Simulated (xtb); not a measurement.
# Geometry relaxation of CH$_{6}$BGeO (charge −1) (part 1 of 5)

The run: geometry relaxation of CH$_{6}$BGeO, charge −1, SMILES [BH2][GeH-][O]C. Method and program: GFN1-xTB (xtb 6.7.1).

The geometry comes from this level: GFN2-xTB.

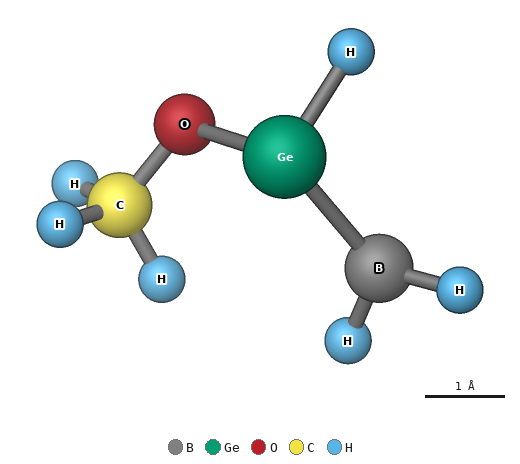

**Figure 1.** The starting structure (ball-and-stick view, seen at a tilt). Sticks mark near contacts. Bond lengths as drawn: B–Ge 2.02 Å, B–H 1.20 Å, C–H 1.10 to 1.11 Å, C–O 1.36 Å, Ge–H 1.61 Å and Ge–O 1.99 Å.

Input (mol.xyz):
```
10

B     -0.474710     1.720100     0.684090
Ge     1.232400     0.839860     0.051860
O      0.794170    -1.095700     0.143930
C     -0.173740    -1.510080    -0.716860
H     -1.570090     1.384510     0.342480
H     -0.450070     2.878350     0.979570
H      2.042990     0.736930     1.440680
H     -1.101260    -0.914960    -0.652390
H     -0.445540    -2.558560    -0.495080
H      0.145850    -1.480460    -1.778290
```

Run on 1 thread of Intel Xeon @ 2.70GHz, 189 GiB of memory available, shared host.

Run as:
```bash
xtb mol.xyz -c -1 --gfn 1 --opt vtight -P 1 > mol.out 2> xtb.err
```

What the program printed:
```
* xtb version 6.7.1
   ID    Z sym.   atoms
    1    5 B      1
    2   32 Ge     2
    3    8 O      3
    4    6 C      4
    5    1 H      5-10

           -------------------------------------------------
          |                Calculation Setup                |
           -------------------------------------------------

          program call               : xtb mol.xyz -c -1 --gfn 1 --opt vtight -P 1
          coordinate file            : mol.xyz
          omp threads                :                     1

           -------------------------------------------------
          |                 G F N 1 - x T B                 |
           -------------------------------------------------

      * Hamiltonian:
        H0-scaling (s, p, d)           1.850000    2.250000    2.000000
        zeta-weighting                 0.000000
      * Dispersion:
        s8                             2.400000
        a1                             0.630000
        a2                             5.000000
        s9                             0.000000
      * Repulsion:
        kExp                           1.500000
        rExp                           1.000000
      * Coulomb:
        alpha                          2.000000
        third order                    atomic
        anisotropic                    false
      * Halogen bond correction:
        rad-scale                      1.300000
        damping                        0.440000

          ...................................................
          :                      SETUP                      :
          :.................................................:
          :  # basis functions                  34          :
          :  # atomic orbitals                  33          :
          :  # shells                           21          :
          :  # electrons                        24          :
          :  # halogen bonds                     0          :
          :  max. iterations                   250          :
          :  Hamiltonian                  GFN1-xTB          :
          :  restarted?                      false          :
          :  GBSA solvation                  false          :
          :  PC potential                    false          :
          :  electronic temp.          300.0000000     K    :
          :  accuracy                    1.0000000          :
          :  -> integral cutoff          0.2500000E+02      :
          :  -> integral neglect         0.1000000E-07      :
          :  -> SCF convergence          0.1000000E-05 Eh   :
          :  -> wf. convergence          0.2000000E-04 e    :
          :  Broyden damping             0.4000000          :
          :  net charge                         -1          :
          :  unpaired electrons                  0          :
          ...................................................

 iter      E             dE          RMSdq      gap      omega  full diag
   1    -13.3225884 -0.133226E+02  0.714E+00    2.13       0.0  T
   2    -13.3742718 -0.516833E-01  0.420E+00    2.10       1.0  T
   3    -13.3703616  0.391019E-02  0.150E+00    2.02       1.0  T
   4    -13.3802060 -0.984442E-02  0.281E-01    2.03       1.0  T
   5    -13.3806728 -0.466797E-03  0.541E-02    2.05       1.0  T
   6    -13.3806799 -0.708127E-05  0.320E-02    2.05       1.0  T
   7    -13.3806801 -0.205672E-06  0.216E-02    2.06       1.5  T
   8    -13.3806810 -0.861427E-06  0.808E-03    2.06       3.9  T
   9    -13.3806812 -0.209273E-06  0.102E-03    2.06      31.1  T
  10    -13.3806812  0.746391E-08  0.170E-03    2.06      18.6  T
  11    -13.3806812 -0.952248E-08  0.325E-04    2.06      97.3  T
  12    -13.3806812 -0.397346E-09  0.555E-05    2.06     569.6  T
  13    -13.3806812 -0.138343E-10  0.942E-06    2.06    3355.7  T

   *** convergence criteria satisfied after 13 iterations ***

         #    Occupation            Energy/Eh            Energy/eV
      -------------------------------------------------------------
         1        2.0000           -0.5559391             -15.1279
       ...           ...                  ...                  ...
         6        2.0000           -0.3711374             -10.0992
         7        2.0000           -0.3393505              -9.2342
         8        2.0000           -0.2849701              -7.7544
         9        2.0000           -0.2689290              -7.3179
        10        2.0000           -0.2589535              -7.0465
        11        2.0000           -0.2477852              -6.7426
        12        2.0000           -0.1927667              -5.2454 (HOMO)
        13                         -0.1171047              -3.1866 (LUMO)
        14                         -0.0222544              -0.6056
        15                          0.0220049               0.5988
        16                          0.0446103               1.2139
        17                          0.0646924               1.7604
       ...                                ...                  ...
        33                          0.6253416              17.0164
      -------------------------------------------------------------
                  HL-Gap            0.0756621 Eh            2.0589 eV
             Fermi-level           -0.1549357 Eh           -4.2160 eV

 SCC (total)                   0 d,  0 h,  0 min,  0.017 sec
 SCC setup                      ...        0 min,  0.000 sec (  0.766%)
 Dispersion                     ...        0 min,  0.000 sec (  0.370%)
 classical contributions        ...        0 min,  0.000 sec (  0.186%)
 integral evaluation            ...        0 min,  0.004 sec ( 22.970%)
 iterations                     ...        0 min,  0.005 sec ( 31.628%)
 molecular gradient             ...        0 min,  0.007 sec ( 42.547%)
 printout                       ...        0 min,  0.000 sec (  1.445%)

         :::::::::::::::::::::::::::::::::::::::::::::::::::::
         ::                     SUMMARY                     ::
         :::::::::::::::::::::::::::::::::::::::::::::::::::::
         :: total energy             -13.290976839211 Eh    ::
         :: gradient norm              0.060013584047 Eh/a0 ::
         :: HOMO-LUMO gap              2.058869677006 eV    ::
         ::.................................................::
         :: SCC energy               -13.380681167565 Eh    ::
         :: -> electrostatic           0.139258870185 Eh    ::
         :: repulsion energy           0.092485258158 Eh    ::
         :: dispersion energy         -0.002780929805 Eh    ::
         :: halogen bond corr.         0.000000000000 Eh    ::
         :: add. restraining           0.000000000000 Eh    ::
         :: total charge              -1.000000000000 e     ::
         :::::::::::::::::::::::::::::::::::::::::::::::::::::

      -----------------------------------------------------------
     |                   =====================                   |
     |                        A N C O P T                        |
     |                   =====================                   |
     |               Approximate Normal Coordinate               |
     |                Rational Function Optimizer                |
      -----------------------------------------------------------
      -----------------------------------------------------------
     |                   =====================                   |
     |                        A N C O P T                        |
     |                   =====================                   |
     |               Approximate Normal Coordinate               |
     |                Rational Function Optimizer                |
      -----------------------------------------------------------

          ...................................................
          :                      SETUP                      :
          :.................................................:
          :   optimization level         verytight          :
          :   max. optcycles                   200          :
          :   ANC micro-cycles                  20          :
          :   degrees of freedom                24          :
          :.................................................:
          :   RF solver                   davidson          :
          :   write xtbopt.log                true          :
          :   linear?                        false          :
          :   energy convergence         0.1000000E-06 Eh   :
          :   grad. convergence          0.2000000E-03 Eh/α :
          :   maxmium RF displ.          1.0000000          :
          :   Hlow (freq-cutoff)         0.1000000E-01      :
          :   Hmax (freq-cutoff)         5.0000000          :
          :   S6 in model hess.         20.0000000          :
          ...................................................

generating ANC from exact Hessian ...
Using Lindh-Hessian (1995)
 Shifting diagonal of input Hessian by    1.0299965601704271E-002
 Lowest  eigenvalues of input Hessian
    0.010000    0.000000    0.000000    0.000000    0.000000    0.000000
    0.000000    0.011600    0.012338    0.013774    0.014578    0.017672
    0.020235    0.022335    0.032383    0.060735    0.104174    0.106834
 Highest eigenvalues
    0.512652    0.648809    0.742312    1.056183    1.073935    1.569137

........................................................................
.............................. CYCLE    1 ..............................
........................................................................

 iter      E             dE          RMSdq      gap      omega  full diag
   1    -13.3806812 -0.133807E+02  0.192E-06    2.06       0.0  T
   2    -13.3806812 -0.301981E-13  0.564E-07    2.06   56105.6  T
   3    -13.3806812 -0.888178E-14  0.399E-07    2.06   79243.4  T
     SCC iter.                  ...        0 min,  0.002 sec
     gradient                   ...        0 min,  0.007 sec
 * total energy  :   -13.2909768 Eh     change       -0.2664535E-12 Eh
   gradient norm :     0.0600116 Eh/α   predicted     0.0000000E+00 (-100.00%)
   displ. norm   :     0.3077935 α      lambda       -0.1108498E-01
   maximum displ.:     0.1657546 α      in ANC's #7, #4, #17, ...

........................................................................
.............................. CYCLE    2 ..............................
........................................................................

 iter      E             dE          RMSdq      gap      omega  full diag
   1    -13.3880821 -0.133881E+02  0.407E-01    2.07       0.0  T
   2    -13.3896106 -0.152852E-02  0.252E-01    2.08       1.0  T
   3    -13.3897974 -0.186762E-03  0.173E-01    2.09       1.0  T
   4    -13.3898487 -0.513478E-04  0.799E-02    2.12       1.0  T
   5    -13.3898699 -0.212100E-04  0.331E-02    2.14       1.0  T
   6    -13.3898741 -0.418703E-05  0.403E-03    2.15       7.8  T
   7    -13.3898742 -0.131716E-06  0.164E-03    2.15      19.3  T
   8    -13.3898742 -0.151794E-07  0.340E-04    2.15      93.0  T
   9    -13.3898742 -0.464007E-09  0.366E-05    2.15     863.6  T
  10    -13.3898742 -0.553158E-11  0.139E-05    2.15    2279.6  T
     SCC iter.                  ...        0 min,  0.004 sec
     gradient                   ...        0 min,  0.007 sec
 * total energy  :   -13.2970338 Eh     change       -0.6056976E-02 Eh
   gradient norm :     0.0244155 Eh/α   predicted    -0.6067566E-02 (   0.17%)
   displ. norm   :     0.4327735 α      lambda       -0.5918510E-02
   maximum displ.:     0.2701230 α      in ANC's #7, #6, #4, ...

........................................................................
.............................. CYCLE    3 ..............................
........................................................................

 iter      E             dE          RMSdq      gap      omega  full diag
   1    -13.3946356 -0.133946E+02  0.471E-01    2.34       0.0  T
   2    -13.3953779 -0.742343E-03  0.239E-01    2.35       1.0  T
   3    -13.3954658 -0.878884E-04  0.183E-01    2.34       1.0  T
   4    -13.3955290 -0.632417E-04  0.602E-02    2.32       1.0  T
   5    -13.3955378 -0.877540E-05  0.271E-02    2.32       1.2  T
   6    -13.3955388 -0.974126E-06  0.990E-03    2.31       3.2  T
   7    -13.3955389 -0.150957E-06  0.152E-03    2.31      20.8  T
   8    -13.3955389 -0.476907E-08  0.383E-04    2.31      82.5  T
   9    -13.3955389 -0.578034E-09  0.539E-05    2.31     586.8  T
  10    -13.3955389 -0.509992E-11  0.343E-05    2.31     921.2  T
     SCC iter.                  ...        0 min,  0.003 sec
     gradient                   ...        0 min,  0.007 sec
 * total energy  :   -13.2959785 Eh     change        0.1055326E-02 Eh
   gradient norm :     0.0444528 Eh/α   predicted    -0.3513490E-02 (-432.93%)
   displ. norm   :     0.2261588 α      lambda       -0.6839911E-02
   maximum displ.:     0.1417500 α      in ANC's #7, #4, #17, ...

........................................................................
.............................. CYCLE    4 ..............................
........................................................................

 iter      E             dE          RMSdq      gap      omega  full diag
   1    -13.3942467 -0.133942E+02  0.850E-02    2.27       0.0  T
   2    -13.3942964 -0.496385E-04  0.596E-02    2.27       1.0  T
   3    -13.3943015 -0.511282E-05  0.294E-02    2.27       1.1  T
   4    -13.3943018 -0.352056E-06  0.101E-02    2.27       3.1  T
   5    -13.3943021 -0.254241E-06  0.219E-03    2.27      14.4  T
   6    -13.3943021 -0.776099E-08  0.141E-03    2.27      22.4  T
   7    -13.3943021 -0.163579E-08  0.817E-04    2.27      38.7  T
   8    -13.3943021 -0.745214E-09  0.414E-05    2.27     763.0  T
   9    -13.3943021 -0.442313E-11  0.337E-06    2.27    9374.9  T
     SCC iter.                  ...        0 min,  0.003 sec
     gradient                   ...        0 min,  0.006 sec
 * total energy  :   -13.2992444 Eh     change       -0.3265890E-02 Eh
   gradient norm :     0.0109286 Eh/α   predicted    -0.3594875E-02 (  10.07%)
   displ. norm   :     0.1164656 α      lambda       -0.5463907E-03
   maximum displ.:     0.0664873 α      in ANC's #1, #3, #7, ...

........................................................................
.............................. CYCLE    5 ..............................
........................................................................

 iter      E             dE          RMSdq      gap      omega  full diag
   1    -13.3956339 -0.133956E+02  0.960E-02    2.27       0.0  T
   2    -13.3956976 -0.636858E-04  0.473E-02    2.27       1.0  T
   3    -13.3957069 -0.929556E-05  0.307E-02    2.27       1.0  T
   4    -13.3957077 -0.798747E-06  0.144E-02    2.28       2.2  T
   5    -13.3957081 -0.407252E-06  0.480E-03    2.28       6.6  T
   6    -13.3957081 -0.327277E-07  0.156E-03    2.28      20.3  T
   7    -13.3957081 -0.391972E-08  0.362E-04    2.28      87.4  T
   8    -13.3957081 -0.362121E-09  0.259E-05    2.28    1219.1  T
   9    -13.3957081 -0.214406E-11  0.330E-06    2.28    9580.3  T
     SCC iter.                  ...        0 min,  0.003 sec
     gradient                   ...        0 min,  0.007 sec
 * total energy  :   -13.2995819 Eh     change       -0.3375526E-03 Eh
   gradient norm :     0.0049591 Eh/α   predicted    -0.2769023E-03 ( -17.97%)
   displ. norm   :     0.1968830 α      lambda       -0.3969145E-03
   maximum displ.:     0.1442681 α      in ANC's #4, #1, #3, ...

........................................................................
.............................. CYCLE    6 ..............................
........................................................................
```

Timing: the xtb run behind this (10 atoms in its input) took 0.47 s (wall time) on one thread of Intel Xeon at 2.7 GHz. The machine was shared, so the time is rough.
